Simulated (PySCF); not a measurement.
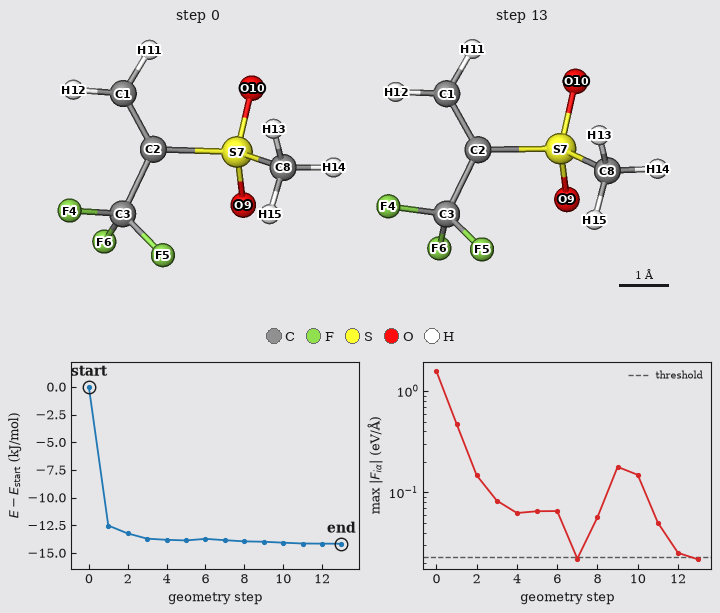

First and last geometry of a relaxation of C$_{4}$H$_{5}$F$_{3}$O$_{2}$S, with the history of the run. The picture is a ball-and-stick view, seen from a free direction.

The start comes from GFN2-xTB.

Method: PBE0-D3(BJ)/def2-SVP geometry optimisation, gas phase (PySCF 2.14.0, density-fitted response routines). 

Question: Did the run converge, and what did it change?

Answer: It converged. The energy falls by 14.2 kJ/mol in 13 geometry steps. Largest force component: 1.6 eV/Å at the start, 0.022 eV/Å at the end. The forces were under the threshold at step 7 (counted from 0), but the run went on from there. F5 moves most after the best rigid fit: 0.35 Å. Largest moves by element: F 0.35 Å, O 0.22 Å, H 0.19 Å, C 0.09 Å, S 0.07 Å. Some distances before and after: S7–C8 1.808 → 1.780 Å, S7–O10 1.433 → 1.459 Å, C2–S7 1.824 → 1.801 Å, C1–H11 1.078 → 1.093 Å. Bond angles that change, for instance: C3–C2–S7 114.8° → 118.5°, C1–C2–S7 120.4° → 117.8°, O9–S7–O10 119.0° → 121.5°.

```csv
step,"E − E(0), kJ/mol","largest force component, eV/Å"
0,0.00,1.5699
1,-12.53,0.4759
2,-13.24,0.1473
3,-13.71,0.0829
4,-13.82,0.0626
5,-13.87,0.0652
6,-13.73,0.0654
7,-13.85,0.0222
8,-13.96,0.0569
9,-13.99,0.1786
10,-14.07,0.1489
11,-14.15,0.0501
12,-14.16,0.0253
13,-14.17,0.0218
```

Cost: the PBE0-D3(BJ)/def2-SVP geometry optimisation behind this (15 atoms in its input) took 2.9 min on one thread (processor not recorded).
